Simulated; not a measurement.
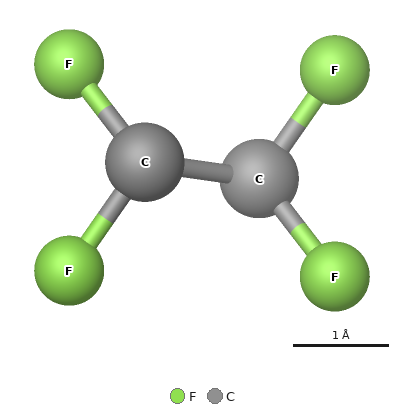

The structure (ball-and-stick view, seen at a tilt). Bond lengths as drawn: C–C 1.48 Å and C–F 1.39 Å.

Single-point calculation of C2F4 (charge −1)

- system: C2F4, charge −1, multiplicity 2
- method: r2SCAN/def2-SVP, UKS

The geometry was optimised with B3LYP/def2-SVP.

**Input file**
```yaml
crystal:
  periodic: [false, false, false]
  atoms:
    - {symbol: F, position_ang: [1.132935, -1.173782, -0.773239]}
    - {symbol: C, position_ang: [0.419556, -0.566322, 0.256690]}
    - {symbol: F, position_ang: [-0.393054, -1.565118, 0.786546]}
    - {symbol: C, position_ang: [-0.405600, 0.544933, -0.271900]}
    - {symbol: F, position_ang: [0.407038, 1.543466, -0.802149]}
    - {symbol: F, position_ang: [-1.118775, 1.152723, 0.757953]}
basis:
  gaussian:
    orbitals: def2-SVP
total_charge: -1
magnetization:
  spin_polarized: true
  initial_magnetization: 1
hamiltonian:
  xc: {name: r2SCAN}
```

Run as:
```bash
dft run input.yaml --threads 1 --pin off --max-ram 3480MiB --events-out events.jsonl --progress --plain --runs-dir runs
```

**Log**
```
Functional definition: r2SCAN
  name "r2SCAN"
  parameter k0 = 0.174
  parameter k1 = 0.065
  parameter a1 = 4.9479
  exchange = r2scan_x(k0 = k0, k1 = k1, a1 = a1)
  correlation = r2scan_c
908 factors; their error is unknown
mean field evaluation 1: about -12922.7973 eV, gradient 1.1e1 eV
mean field evaluation 2: about -12922.9935 eV, gradient 9.7e0 eV
mean field evaluation 4: about -12923.3385 eV, gradient 4.0e-1 eV
mean field evaluation 8: about -12923.2715 eV, gradient 1.7e-1 eV
mean field evaluation 16: about -12923.2717 eV, gradient 2.8e-5 eV
mean field -12923.27165221 eV, -474.9214735104 hartree, gradient 2.8e-5 eV, S^2 0.758667; 0 other end points of the search recorded, 0 dependent functions left out
reference -12923.27165631 eV, -474.9214736611 hartree; 25, 24 occupied and 59, 60 virtual orbitals, 908 factors
Total energy: -12923.27165631 eV, -474.9214736611 hartree
```

**Results in brief**

```json
{"quantity": "outcome", "value": "converged"}
{"quantity": "total energy", "value": "−474.921474 hartree"}
{"quantity": "basis functions", "value": "84"}
{"quantity": "⟨S²⟩", "value": "0.759"}
{"quantity": "SCF solution under orbital rotations", "value": "stable"}
{"quantity": "hardware", "value": "1 thread of Arm Neoverse V1, 24 GiB of memory available, shared host"}
{"quantity": "wall time", "value": "7.8 s"}
{"quantity": "peak memory", "value": "0.17 GiB"}
```
